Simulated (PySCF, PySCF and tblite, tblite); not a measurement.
# C₈H₁₃F: conformers and averaged spectra

Which conformers does C₈H₁₃F (`F[C@@H]1C[C@@H]1C1CCCC1`) populate, and what do their averaged NMR parameters look like?

Computed with tblite 0.8.0 (tight binding) and PySCF 2.14.0 (DFT, with response routines of our own); each step states its level. Atoms count from 0 throughout.

## (1) The molecule as given

22 atoms, charge 0, multiplicity 1; geometry from: MMFF94s geometry.

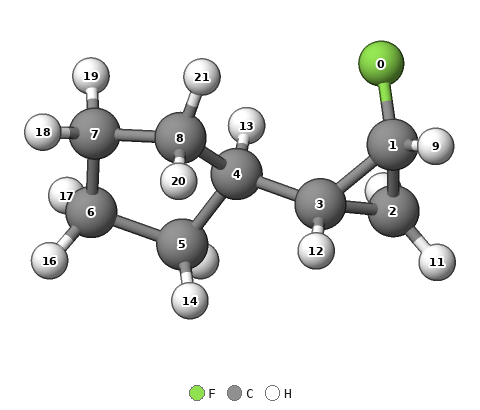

The starting geometry (fluorine green, carbon grey, hydrogen white), atoms numbered.

## (2) GFN2-xTB relaxation, conformer 1

The job: settings as JSON, then the geometry in Å.

```
{"job": {"xc": "GFN2-xTB", "basis": "xTB", "kind": "relax"}, "charge": 0, "multiplicity": 1}
F      2.383600    -1.848700     0.219600
C      2.613000    -0.519300     0.007400
C      2.380400     0.419000     1.145800
C      1.440900     0.411600    -0.032400
C      0.040700    -0.125800     0.125500
C     -0.954900     0.926100     0.628700
C     -2.343500     0.419100     0.185000
C     -2.070400    -0.722200    -0.826800
C     -0.592800    -0.576300    -1.192300
H      3.455800    -0.397900    -0.661900
H      2.019900    -0.014100     2.066000
H      3.062300     1.243700     1.280700
H      1.519100     1.239100    -0.728900
H      0.057500    -0.975100     0.815000
H     -0.730400     1.885900     0.149000
H     -0.889100     1.069200     1.709800
H     -2.926100     1.236200    -0.278700
H     -2.926200     0.046000     1.047600
H     -2.726200    -0.666900    -1.710200
H     -2.231600    -1.702900    -0.346300
H     -0.460800     0.204900    -1.947700
H     -0.159000    -1.503200    -1.569500
```

Launch:

```sh
> OMP_NUM_THREADS=1 python ens_run.py task.json out
```

This one command runs the whole study; its stages follow in the order run.

The log of the run:

```text
step      E/eV     max force
  0    -775.10879    0.509
  1    -775.11934    0.247
  2    -775.12408    0.179
  3    -775.12504    0.088
  4    -775.12552    0.045
  5    -775.12579    0.038
  6    -775.12601    0.032
  7    -775.12613    0.022
  8    -775.12620    0.018
  9    -775.12624    0.016
 10    -775.12626    0.016
 11    -775.12629    0.013
 12    -775.12631    0.013
 13    -775.12635    0.018
 14    -775.12640    0.019
 15    -775.12646    0.022
 16    -775.12652    0.019
 17    -775.12657    0.015
 18    -775.12661    0.012
 19    -775.12663    0.011
 20    -775.12666    0.012
 21    -775.12669    0.014
 22    -775.12672    0.015
 23    -775.12674    0.013
 24    -775.12675    0.012
 25    -775.12677    0.011
 26    -775.12679    0.014
 27    -775.12681    0.013
 28    -775.12684    0.010
 29    -775.12686    0.012
 30    -775.12688    0.010
 31    -775.12690    0.012
 32    -775.12691    0.009
 33    -775.12693    0.009
 34    -775.12694    0.009
 35    -775.12696    0.013
 36    -775.12698    0.012
 37    -775.12699    0.007
 38    -775.12700    0.005
 39    -775.12701    0.005
 40    -775.12701    0.008
 41    -775.12702    0.006
 42    -775.12703    0.007
 43    -775.12703    0.005
 44    -775.12704    0.004
```

Run time: 0.47 s. Hardware: 1 thread of AMD EPYC 7B13, shared host.

The energy fell by 0.018 eV, and the atoms moved 0.02 Å (root mean square).

**GFN2-xTB relaxation, conformer 2**

The job: settings as JSON, then the geometry in Å.

```
{"job": {"xc": "GFN2-xTB", "basis": "xTB", "kind": "relax"}, "charge": 0, "multiplicity": 1}
F      2.561000     0.136700     1.639700
C      2.344900    -0.787500     0.630000
C      2.523800    -0.326900    -0.768600
C      1.139000    -0.629000    -0.241300
C      0.158600     0.474800     0.037600
C     -0.678200     0.789800    -1.223000
C     -1.977600     0.040900    -1.016600
C     -2.230300     0.218600     0.476600
C     -0.854200     0.072100     1.113600
H      2.686500    -1.772700     0.941800
H      2.791100     0.710900    -0.922600
H      2.945800    -1.015400    -1.483500
H      0.656200    -1.544200    -0.570600
H      0.702900     1.379600     0.338000
H     -0.185000     0.517600    -2.154900
H     -0.882300     1.868500    -1.248200
H     -1.850800    -1.020200    -1.253200
H     -2.791800     0.432100    -1.626500
H     -2.950500    -0.514900     0.867800
H     -2.633900     1.216700     0.674100
H     -0.707800    -0.949700     1.455100
H     -0.777900     0.721900     1.996100
```

The log of the run:

```text
step      E/eV     max force
  0    -775.09358    0.697
  1    -775.11832    0.208
  2    -775.12305    0.153
  3    -775.12800    0.140
  4    -775.13084    0.121
  5    -775.13271    0.091
  6    -775.13366    0.069
  7    -775.13430    0.063
  8    -775.13465    0.039
  9    -775.13465    0.039
 10    -775.13476    0.023
 11    -775.13489    0.021
 12    -775.13495    0.022
 13    -775.13507    0.022
 14    -775.13513    0.016
 15    -775.13519    0.018
 16    -775.13524    0.017
 17    -775.13530    0.019
 18    -775.13535    0.015
 19    -775.13538    0.014
 20    -775.13540    0.013
 21    -775.13543    0.012
 22    -775.13546    0.011
 23    -775.13549    0.011
 24    -775.13551    0.011
 25    -775.13554    0.011
 26    -775.13557    0.014
 27    -775.13561    0.017
 28    -775.13565    0.020
 29    -775.13569    0.017
 30    -775.13573    0.014
 31    -775.13577    0.015
 32    -775.13581    0.014
 33    -775.13586    0.015
 34    -775.13590    0.018
 35    -775.13593    0.015
 36    -775.13596    0.012
 37    -775.13598    0.011
 38    -775.13601    0.011
 39    -775.13603    0.012
 40    -775.13605    0.010
 41    -775.13606    0.009
 42    -775.13608    0.010
 43    -775.13610    0.013
 44    -775.13612    0.010
 45    -775.13614    0.012
 46    -775.13616    0.010
 47    -775.13618    0.012
 48    -775.13619    0.011
 49    -775.13621    0.010
 50    -775.13623    0.010
 51    -775.13626    0.013
 52    -775.13629    0.018
 53    -775.13632    0.015
 54    -775.13636    0.015
 55    -775.13640    0.014
 56    -775.13644    0.019
 57    -775.13650    0.025
 58    -775.13657    0.022
 59    -775.13665    0.018
 60    -775.13673    0.021
 61    -775.13681    0.019
 62    -775.13688    0.019
 63    -775.13694    0.017
 64    -775.13701    0.022
 65    -775.13708    0.023
 66    -775.13715    0.020
 67    -775.13720    0.013
 68    -775.13724    0.014
 69    -775.13728    0.013
 70    -775.13731    0.014
 71    -775.13736    0.012
 72    -775.13740    0.014
 73    -775.13744    0.014
 74    -775.13746    0.013
 75    -775.13748    0.013
 76    -775.13751    0.011
 77    -775.13754    0.009
 78    -775.13755    0.009
 79    -775.13757    0.008
 80    -775.13758    0.009
 81    -775.13760    0.009
 82    -775.13761    0.006
 83    -775.13763    0.008
 84    -775.13764    0.009
 85    -775.13766    0.009
 86    -775.13767    0.007
 87    -775.13768    0.007
 88    -775.13768    0.007
 89    -775.13769    0.005
 90    -775.13769    0.006
 91    -775.13770    0.005
 92    -775.13771    0.007
 93    -775.13771    0.007
 94    -775.13772    0.007
 95    -775.13773    0.008
 96    -775.13774    0.009
 97    -775.13775    0.009
 98    -775.13777    0.010
 99    -775.13779    0.012
100    -775.13782    0.012
101    -775.13785    0.012
102    -775.13787    0.012
103    -775.13789    0.013
104    -775.13791    0.013
105    -775.13793    0.008
106    -775.13794    0.006
107    -775.13795    0.008
108    -775.13796    0.009
109    -775.13797    0.008
110    -775.13799    0.009
111    -775.13801    0.009
112    -775.13803    0.010
113    -775.13806    0.012
114    -775.13809    0.011
115    -775.13812    0.012
116    -775.13816    0.013
117    -775.13821    0.015
118    -775.13826    0.019
119    -775.13832    0.019
120    -775.13835    0.019
121    -775.13839    0.014
122    -775.13841    0.010
123    -775.13843    0.008
124    -775.13845    0.006
125    -775.13846    0.006
126    -775.13847    0.006
127    -775.13847    0.005
128    -775.13847    0.003
```

Run time: 0.94 s. Hardware: 1 thread of AMD EPYC 7B13, shared host.

Relaxing gained 0.045 eV and moved the atoms by 0.17 Å on average (rms).

## (3) GFN2-xTB relaxation, conformer 3

The job: settings as JSON, then the geometry in Å.

```
{"job": {"xc": "GFN2-xTB", "basis": "xTB", "kind": "relax"}, "charge": 0, "multiplicity": 1}
F      2.042000     2.152500    -0.924500
C      0.992500     2.321600    -0.032800
C      1.215000     1.780300     1.362900
C      0.248200     1.101400     0.408800
C      0.601800    -0.254200    -0.152900
C      0.128100    -1.399800     0.730800
C     -1.329100    -1.621700     0.356700
C     -1.499000    -1.053800    -1.043400
C     -0.132600    -0.531000    -1.466700
H      0.476000     3.249800    -0.175700
H      2.156300     1.313800     1.570100
H      0.784700     2.342700     2.187500
H     -0.816000     1.213700     0.622500
H      1.690600    -0.316300    -0.319800
H      0.251100    -1.185700     1.803800
H      0.703400    -2.303800     0.511300
H     -1.988200    -1.093800     1.062300
H     -1.592100    -2.692500     0.406200
H     -2.242900    -0.244200    -1.027200
H     -1.864600    -1.815000    -1.742100
H     -0.225800     0.359100    -2.108200
H      0.390200    -1.303600    -2.030400
```

The log of the run:

```text
step      E/eV     max force
  0    -775.05114    1.005
  1    -775.09962    0.359
  2    -775.10770    0.217
  3    -775.11571    0.138
  4    -775.11725    0.090
  5    -775.11878    0.074
  6    -775.11938    0.069
  7    -775.11984    0.047
  8    -775.12017    0.049
  9    -775.12040    0.035
 10    -775.12040    0.035
 11    -775.12047    0.030
 12    -775.12062    0.023
 13    -775.12068    0.025
 14    -775.12080    0.029
 15    -775.12090    0.026
 16    -775.12101    0.019
 17    -775.12109    0.020
 18    -775.12117    0.020
 19    -775.12123    0.016
 20    -775.12128    0.015
 21    -775.12132    0.013
 22    -775.12135    0.013
 23    -775.12138    0.011
 24    -775.12142    0.013
 25    -775.12145    0.016
 26    -775.12149    0.014
 27    -775.12153    0.016
 28    -775.12158    0.015
 29    -775.12162    0.018
 30    -775.12167    0.020
 31    -775.12173    0.017
 32    -775.12178    0.014
 33    -775.12182    0.014
 34    -775.12186    0.014
 35    -775.12190    0.017
 36    -775.12195    0.016
 37    -775.12200    0.014
 38    -775.12204    0.012
 39    -775.12207    0.012
 40    -775.12210    0.010
 41    -775.12211    0.009
 42    -775.12213    0.009
 43    -775.12214    0.009
 44    -775.12216    0.009
 45    -775.12218    0.007
 46    -775.12219    0.007
 47    -775.12220    0.009
 48    -775.12221    0.009
 49    -775.12222    0.006
 50    -775.12223    0.005
 51    -775.12224    0.005
 52    -775.12224    0.005
 53    -775.12225    0.005
 54    -775.12225    0.006
 55    -775.12226    0.008
 56    -775.12227    0.007
 57    -775.12227    0.007
 58    -775.12228    0.007
 59    -775.12229    0.007
 60    -775.12230    0.010
 61    -775.12232    0.009
 62    -775.12233    0.009
 63    -775.12234    0.008
 64    -775.12236    0.010
 65    -775.12237    0.010
 66    -775.12239    0.008
 67    -775.12240    0.008
 68    -775.12241    0.007
 69    -775.12242    0.008
 70    -775.12243    0.009
 71    -775.12244    0.008
 72    -775.12245    0.009
 73    -775.12246    0.009
 74    -775.12248    0.008
 75    -775.12249    0.009
 76    -775.12251    0.009
 77    -775.12252    0.008
 78    -775.12253    0.008
 79    -775.12255    0.007
 80    -775.12256    0.007
 81    -775.12257    0.007
 82    -775.12258    0.007
 83    -775.12258    0.009
 84    -775.12260    0.008
 85    -775.12261    0.006
 86    -775.12262    0.006
 87    -775.12262    0.006
 88    -775.12263    0.005
 89    -775.12263    0.005
 90    -775.12264    0.006
 91    -775.12265    0.007
 92    -775.12265    0.008
 93    -775.12266    0.006
 94    -775.12267    0.006
 95    -775.12268    0.006
 96    -775.12268    0.005
 97    -775.12269    0.005
 98    -775.12269    0.006
 99    -775.12270    0.008
100    -775.12271    0.009
101    -775.12272    0.006
102    -775.12272    0.003
```

It took 0.81 s on 1 thread of AMD EPYC 7B13, shared host.

The energy fell by 0.072 eV, and the atoms moved 0.06 Å (root mean square).

GFN2-xTB relaxation, conformer 4:

The job: settings as JSON, then the geometry in Å.

```
{"job": {"xc": "GFN2-xTB", "basis": "xTB", "kind": "relax"}, "charge": 0, "multiplicity": 1}
F      2.582100     1.412200     0.122000
C      2.625300     0.110100    -0.323800
C      1.893500    -0.233700    -1.563500
C      1.384400    -0.722000    -0.237800
C      0.166300    -0.205800     0.480900
C     -0.455700     1.083400    -0.065400
C     -1.817500     1.116300     0.601100
C     -2.252600    -0.342100     0.671900
C     -1.004300    -1.185100     0.390800
H      3.593800    -0.331800    -0.115200
H      1.384100     0.585200    -2.073700
H      2.326700    -0.955900    -2.238200
H      1.541600    -1.776800     0.014700
H      0.426900    -0.062200     1.530000
H     -0.584700     1.057500    -1.148200
H      0.137200     1.973200     0.192400
H     -2.530700     1.741200     0.062600
H     -1.731400     1.511400     1.620600
H     -3.031600    -0.555200    -0.074000
H     -2.677300    -0.576800     1.656900
H     -1.080500    -1.618500    -0.607700
H     -0.905900    -2.005000     1.102700
```

The log of the run:

```text
step      E/eV     max force
  0    -774.98298    0.804
  1    -775.01270    0.304
  2    -775.02010    0.209
  3    -775.02826    0.168
  4    -775.03166    0.128
  5    -775.03381    0.105
  6    -775.03514    0.095
  7    -775.03623    0.108
  8    -775.03686    0.092
  9    -775.03722    0.063
 10    -775.03748    0.041
 11    -775.03774    0.044
 12    -775.03805    0.061
 13    -775.03842    0.069
 14    -775.03881    0.057
 15    -775.03918    0.040
 16    -775.03949    0.036
 17    -775.03949    0.036
 18    -775.03962    0.027
 19    -775.03983    0.023
 20    -775.03989    0.024
 21    -775.04002    0.023
 22    -775.04006    0.015
 23    -775.04011    0.019
 24    -775.04015    0.019
 25    -775.04019    0.016
 26    -775.04023    0.013
 27    -775.04027    0.014
 28    -775.04030    0.015
 29    -775.04034    0.017
 30    -775.04037    0.014
 31    -775.04040    0.010
 32    -775.04042    0.016
 33    -775.04045    0.015
 34    -775.04048    0.015
 35    -775.04049    0.009
 36    -775.04050    0.008
 37    -775.04051    0.006
 38    -775.04051    0.010
 39    -775.04052    0.008
 40    -775.04053    0.007
 41    -775.04053    0.006
 42    -775.04054    0.005
 43    -775.04054    0.005
 44    -775.04054    0.006
 45    -775.04055    0.006
 46    -775.04056    0.007
 47    -775.04056    0.007
 48    -775.04057    0.006
 49    -775.04058    0.010
 50    -775.04059    0.011
 51    -775.04060    0.009
 52    -775.04061    0.009
 53    -775.04062    0.009
 54    -775.04063    0.011
 55    -775.04064    0.011
 56    -775.04065    0.009
 57    -775.04066    0.008
 58    -775.04066    0.008
 59    -775.04067    0.009
 60    -775.04068    0.008
 61    -775.04069    0.006
 62    -775.04069    0.008
 63    -775.04070    0.006
 64    -775.04070    0.005
 65    -775.04071    0.006
 66    -775.04072    0.006
 67    -775.04072    0.008
 68    -775.04074    0.009
 69    -775.04075    0.010
 70    -775.04077    0.010
 71    -775.04079    0.010
 72    -775.04081    0.012
 73    -775.04083    0.011
 74    -775.04085    0.012
 75    -775.04087    0.011
 76    -775.04089    0.012
 77    -775.04092    0.011
 78    -775.04094    0.010
 79    -775.04096    0.012
 80    -775.04099    0.012
 81    -775.04102    0.011
 82    -775.04104    0.010
 83    -775.04106    0.011
 84    -775.04108    0.010
 85    -775.04110    0.010
 86    -775.04112    0.011
 87    -775.04115    0.011
 88    -775.04118    0.015
 89    -775.04122    0.014
 90    -775.04125    0.010
 91    -775.04128    0.013
 92    -775.04132    0.018
 93    -775.04137    0.017
 94    -775.04141    0.020
 95    -775.04146    0.016
 96    -775.04150    0.013
 97    -775.04153    0.011
 98    -775.04156    0.014
 99    -775.04162    0.017
100    -775.04169    0.018
101    -775.04175    0.016
102    -775.04180    0.014
103    -775.04183    0.013
104    -775.04186    0.013
105    -775.04188    0.011
106    -775.04190    0.018
107    -775.04192    0.011
108    -775.04194    0.007
109    -775.04196    0.007
110    -775.04197    0.006
111    -775.04197    0.005
112    -775.04198    0.004
```

It took 0.85 s on 1 thread of AMD EPYC 7B13, shared host.

Relaxing gained 0.059 eV and moved the atoms by 0.16 Å on average (rms).

## (4) GFN2-xTB relaxation, conformer 5

The job: settings as JSON, then the geometry in Å.

```
{"job": {"xc": "GFN2-xTB", "basis": "xTB", "kind": "relax"}, "charge": 0, "multiplicity": 1}
F      2.254800     1.603900    -0.711400
C      2.535300     0.572700     0.140800
C      2.170700    -0.816600    -0.289400
C      1.417000    -0.141500     0.833800
C     -0.016400     0.285400     0.752100
C     -0.487600     0.921900    -0.567000
C     -1.989400     0.732900    -0.529600
C     -2.136600    -0.684100     0.000100
C     -0.980600    -0.889000     0.975200
H      3.472400     0.737200     0.664300
H      1.686300    -0.917100    -1.262300
H      2.834900    -1.626000    -0.046300
H      1.627100    -0.513600     1.853200
H     -0.178700     1.019500     1.543700
H     -0.074700     0.424900    -1.441500
H     -0.215900     1.982400    -0.616900
H     -2.452500     0.867700    -1.504000
H     -2.448700     1.436700     0.170800
H     -2.049600    -1.399200    -0.825700
H     -3.111100    -0.851900     0.473600
H     -0.518300    -1.855600     0.815100
H     -1.348800    -0.871300     2.010100
```

The log of the run:

```text
step      E/eV     max force
  0    -774.98728    0.715
  1    -775.01481    0.274
  2    -775.02118    0.208
  3    -775.02999    0.128
  4    -775.03204    0.106
  5    -775.03415    0.086
  6    -775.03522    0.090
  7    -775.03637    0.083
  8    -775.03707    0.084
  9    -775.03754    0.054
 10    -775.03785    0.043
 11    -775.03818    0.044
 12    -775.03856    0.063
 13    -775.03898    0.064
 14    -775.03936    0.044
 15    -775.03964    0.035
 16    -775.03964    0.035
 17    -775.03977    0.031
 18    -775.04004    0.025
 19    -775.04010    0.025
 20    -775.04023    0.026
 21    -775.04031    0.025
 22    -775.04041    0.030
 23    -775.04049    0.025
 24    -775.04056    0.015
 25    -775.04062    0.016
 26    -775.04069    0.021
 27    -775.04076    0.025
 28    -775.04083    0.021
 29    -775.04089    0.017
 30    -775.04093    0.014
 31    -775.04098    0.017
 32    -775.04101    0.014
 33    -775.04104    0.012
 34    -775.04105    0.006
 35    -775.04106    0.008
 36    -775.04107    0.007
 37    -775.04108    0.007
 38    -775.04108    0.004
 39    -775.04108    0.005
 40    -775.04109    0.005
 41    -775.04109    0.005
 42    -775.04109    0.005
 43    -775.04110    0.006
 44    -775.04110    0.006
 45    -775.04110    0.004
```

It took 0.37 s on 1 thread of AMD EPYC 7B13, shared host.

Relaxing gained 0.054 eV and moved the atoms by 0.04 Å on average (rms).

GFN2-xTB relaxation, conformer 6:

The job: settings as JSON, then the geometry in Å.

```
{"job": {"xc": "GFN2-xTB", "basis": "xTB", "kind": "relax"}, "charge": 0, "multiplicity": 1}
F      1.696100     0.993100     1.321500
C      2.212400    -0.100200     0.668800
C      2.449500    -0.006400    -0.796000
C      1.338100    -0.876900    -0.265900
C     -0.118800    -0.583100    -0.449800
C     -0.970800    -0.932800     0.774600
C     -1.977900     0.203900     0.933100
C     -1.953600     0.945300    -0.386200
C     -0.495100     0.854200    -0.805400
H      2.930500    -0.614600     1.308800
H      2.193000     0.937400    -1.274800
H      3.315000    -0.489200    -1.208400
H      1.504000    -1.956000    -0.273000
H     -0.457300    -1.217700    -1.288500
H     -0.373400    -1.033600     1.692100
H     -1.483700    -1.885000     0.626600
H     -1.653400     0.875200     1.744700
H     -2.977600    -0.173700     1.192300
H     -2.309600     1.975900    -0.290500
H     -2.589900     0.428700    -1.115600
H      0.077900     1.600700    -0.239100
H     -0.366200     1.073900    -1.870200
```

The log of the run:

```text
step      E/eV     max force
  0    -774.99092    0.800
  1    -775.01950    0.239
  2    -775.02435    0.207
  3    -775.03150    0.130
  4    -775.03422    0.146
  5    -775.03717    0.106
  6    -775.03861    0.083
  7    -775.03971    0.062
  8    -775.04034    0.048
  9    -775.04078    0.038
 10    -775.04078    0.038
 11    -775.04094    0.033
 12    -775.04132    0.028
 13    -775.04145    0.035
 14    -775.04179    0.038
 15    -775.04196    0.024
 16    -775.04207    0.019
 17    -775.04215    0.019
 18    -775.04225    0.023
 19    -775.04234    0.021
 20    -775.04241    0.026
 21    -775.04247    0.021
 22    -775.04252    0.017
 23    -775.04255    0.012
 24    -775.04258    0.011
 25    -775.04260    0.014
 26    -775.04264    0.014
 27    -775.04268    0.016
 28    -775.04274    0.015
 29    -775.04278    0.012
 30    -775.04281    0.013
 31    -775.04283    0.011
 32    -775.04285    0.010
 33    -775.04287    0.009
 34    -775.04288    0.008
 35    -775.04289    0.007
 36    -775.04290    0.007
 37    -775.04291    0.008
 38    -775.04292    0.008
 39    -775.04293    0.006
 40    -775.04293    0.006
 41    -775.04294    0.005
 42    -775.04294    0.006
 43    -775.04295    0.007
 44    -775.04296    0.005
 45    -775.04296    0.005
 46    -775.04297    0.005
 47    -775.04297    0.005
 48    -775.04298    0.006
 49    -775.04298    0.006
 50    -775.04299    0.005
 51    -775.04299    0.005
 52    -775.04300    0.005
 53    -775.04300    0.004
```

Wall time 0.39 s (1 thread of AMD EPYC 7B13, shared host).

Relaxing gained 0.052 eV and moved the atoms by 0.03 Å on average (rms).

(Part 1 of 3 ends here.)
